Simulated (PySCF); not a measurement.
## NMR shielding calculation, with input and output: C$_{5}$H$_{8}$F$_{2}$SSi

- system: C$_{5}$H$_{8}$F$_{2}$SSi
- method: GIAO PBE0/pcSseg-1 NMR shielding, non-relativistic, gas phase (PySCF 2.14.0)

The geometry comes from this level: GFN2-xTB. It belongs to a series of runs on one base structure; here: constitutional isomer. Figures and captions count atoms from 1; the log counts them from 0 in places.

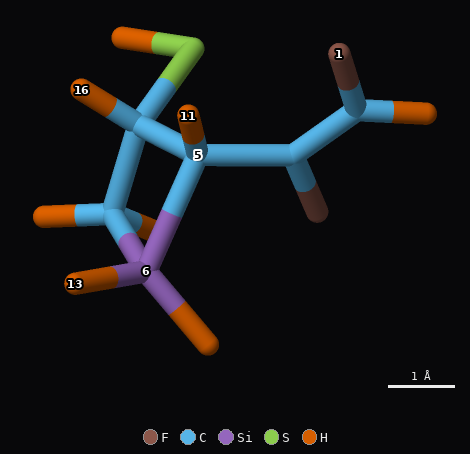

*The input geometry (stick view, seen at a tilt; atoms are numbered from 1 in the order of the input).*

Bond lengths as drawn: C–C 1.33 to 1.54 Å, C–F 1.34 to 1.36 Å, C–H 1.08 to 1.09 Å, C–S 1.84 Å, C–Si 1.91 to 1.94 Å, H–S 1.33 Å and H–Si 1.45 to 1.46 Å.

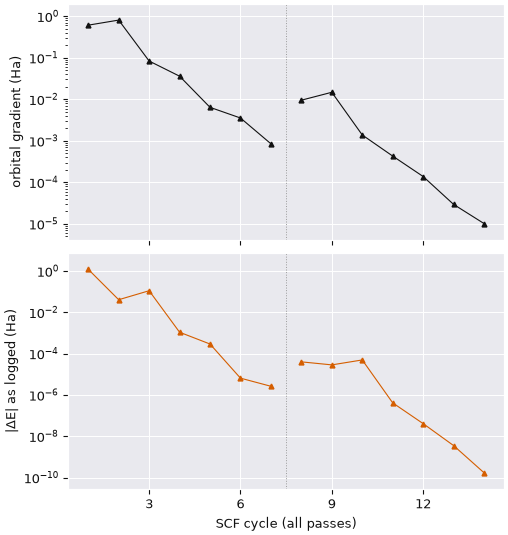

*Convergence of the self-consistent field: orbital gradient and size of the energy change against the SCF cycle. The dotted line marks the change from a coarse to the final integration grid.*

The first 7 cycles use a coarse grid, the final grid takes over at cycle 8, and the field converges after 14 cycles in all.

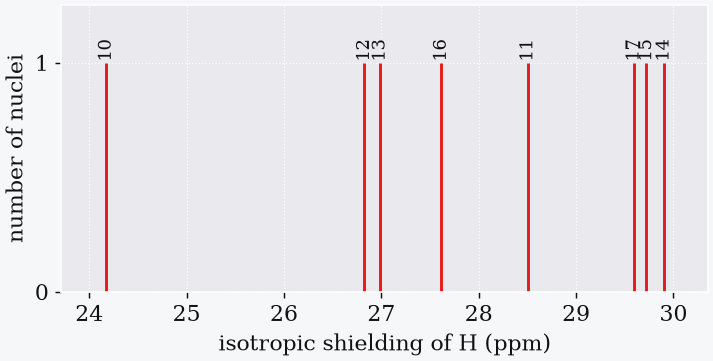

*Isotropic shieldings of the hydrogen nuclei in this fixed geometry, labelled by atom number; shielding grows to the right, so chemical shift grows to the left.*

The least shielded is H10 (24.2 ppm), the most shielded H14 (29.9 ppm).

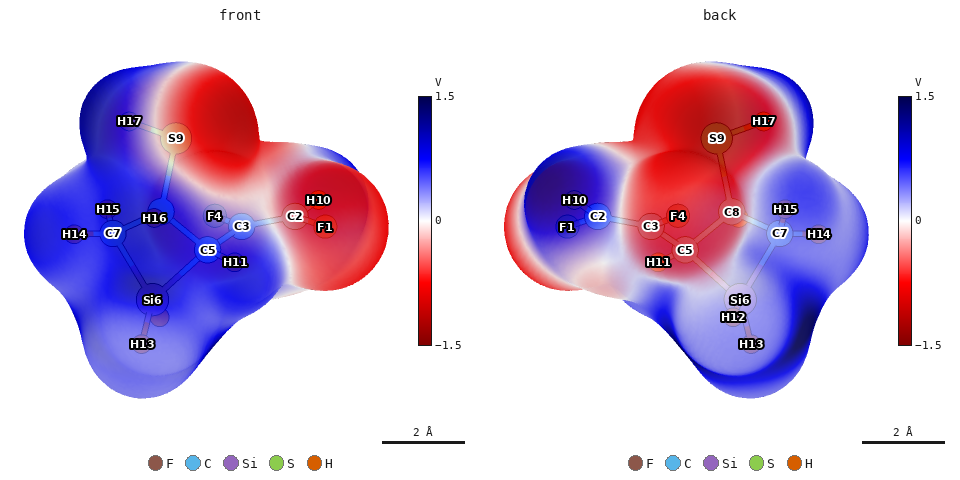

*The electrostatic potential painted on the density surface at 0.002 e/bohr³, seen at a tilt and from behind; red is negative and blue positive.*

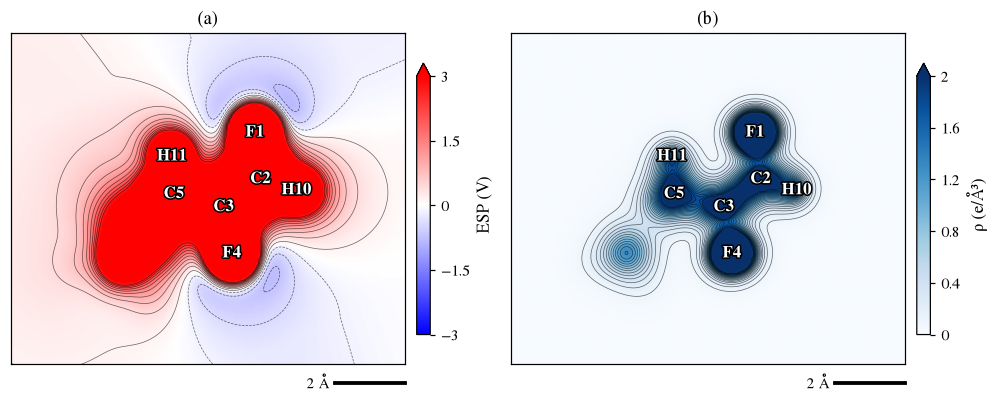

*(a) electrostatic potential; (b) total electron density on the plane of atoms C3, C2 and H10.*

C–C (1.33 Å): ρ is about 2.4 e/Å³ halfway. C–F (1.34 Å): ρ is about 2.3 e/Å³ halfway. C–H (1.08 Å): ρ is about 2.1 e/Å³ halfway. C–C (1.48 Å): ρ at the midpoint is about 1.8 e/Å³.

The input and output of the run follow.

## Input file
```
{"job": {"kind": "nmr", "xc": "PBE0", "basis": "pcSseg-1"}, "charge": 0, "multiplicity": 1}
F     -2.963119     1.011096    -1.228628
C     -2.665393     0.508804    -0.018889
C     -1.461957     0.014506     0.239012
F     -1.263554    -0.492290     1.479997
C     -0.310009    -0.101293    -0.675925
Si     0.666690    -1.754920    -0.412100
C      1.723603    -0.444433     0.490777
C      0.943549     0.673500    -0.212460
S      0.567563     2.141930     0.828219
H     -3.485921     0.554141     0.679057
H     -0.639664     0.192342    -1.670907
H     -0.006095    -2.770943     0.381836
H      1.228125    -2.247841    -1.666888
H      2.799571    -0.398615     0.337834
H      1.535422    -0.431899     1.563663
H      1.484157     1.044576    -1.083979
H      1.840034     2.513371     0.959472
```

The first line tells a small driver script what to run in PySCF; the rest is the geometry in Å.

Command:
```bash
OMP_NUM_THREADS=1 python <driver script> task.json out
```

## The program's output
```
coarse grid: 15816 points
cycle   1  E = -1081.7642054821  dE =  1.211e+00  |g| = 6.104e-01  |ddm| = 3.872e+00
cycle   2  E = -1081.7234351646  dE =  4.077e-02  |g| = 8.086e-01  |ddm| = 1.149e+00
cycle   3  E = -1081.8346455774  dE = -1.112e-01  |g| = 8.352e-02  |ddm| = 6.772e-01
cycle   4  E = -1081.8357328665  dE = -1.087e-03  |g| = 3.602e-02  |ddm| = 1.128e-01
cycle   5  E = -1081.8360243198  dE = -2.915e-04  |g| = 6.401e-03  |ddm| = 3.954e-02
cycle   6  E = -1081.8360307998  dE = -6.480e-06  |g| = 3.544e-03  |ddm| = 8.213e-03
cycle   7  E = -1081.8360334217  dE = -2.622e-06  |g| = 8.482e-04  |ddm| = 4.173e-03
final grid: 145896 points
cycle   8  E = -1081.9044790474  dE = -3.991e-05  |g| = 9.515e-03  |ddm| = 3.622e-02
cycle   9  E = -1081.9044505549  dE =  2.849e-05  |g| = 1.476e-02  |ddm| = 2.369e-02
cycle  10  E = -1081.9044999118  dE = -4.936e-05  |g| = 1.383e-03  |ddm| = 1.515e-02
cycle  11  E = -1081.9045003237  dE = -4.119e-07  |g| = 4.288e-04  |ddm| = 1.720e-03
cycle  12  E = -1081.9045003644  dE = -4.073e-08  |g| = 1.380e-04  |ddm| = 4.549e-04
cycle  13  E = -1081.9045003679  dE = -3.517e-09  |g| = 2.940e-05  |ddm| = 1.389e-04
cycle  14  E = -1081.9045003681  dE = -1.696e-10  |g| = 1.016e-05  |ddm| = 3.539e-05
converged SCF energy = -1081.9045003681

GIAO shielding tensors (ppm)
atom      isotropic    diamagn.    paramagn.     s11        s22        s33       span
  0 F      353.047     473.976    -120.929    292.359    349.510    417.271    124.912
  1 C       37.510     247.207    -209.697    -36.700     62.930     86.301    123.001
  2 C       21.886     251.396    -229.510    -62.648     52.080     76.227    138.874
  3 F      331.737     476.564    -144.827    261.163    347.954    386.096    124.933
  4 C      155.227     250.857     -95.630    137.538    148.763    179.380     41.842
  5 Si     390.082     879.340    -489.258    357.996    391.963    420.286     62.290
  6 C      160.241     253.505     -93.263    137.107    148.158    195.458     58.351
  7 C      144.076     251.589    -107.513    117.983    154.849    159.397     41.415
  8 S      518.225    1055.625    -537.399    271.506    507.731    775.439    503.933
  9 H       24.173      27.780      -3.606     21.863     23.504     27.154      5.291
 10 H       28.502      32.453      -3.951     23.859     27.528     34.120     10.261
 11 H       26.824      28.647      -1.823     23.215     25.117     32.142      8.927
 12 H       26.986      29.304      -2.319     24.286     24.515     32.156      7.869
 13 H       29.901      30.754      -0.853     26.346     26.808     36.548     10.202
 14 H       29.723      30.924      -1.201     27.209     28.670     33.290      6.081
 15 H       27.614      32.989      -5.374     23.223     27.810     31.810      8.587
 16 H       29.593      30.244      -0.652     22.853     26.892     39.033     16.179
```

## Summary

```tsv
quantity	value
outcome	converged
total energy	−1081.904500 hartree
HOMO	−6.74 eV
LUMO	−0.18 eV
dipole moment	2.35 D
isotropic shielding, F	331.7 to 353.0 ppm
isotropic shielding, C	21.9 to 160.2 ppm
isotropic shielding, Si	390.1 ppm
isotropic shielding, S	518.2 ppm
isotropic shielding, H	24.2 to 29.9 ppm
hardware	1 CPU thread, shared host
wall time	88 s
peak memory	0.94 GiB
```

Hardware: one thread of Arm Neoverse N1. The machine was shared with other jobs.
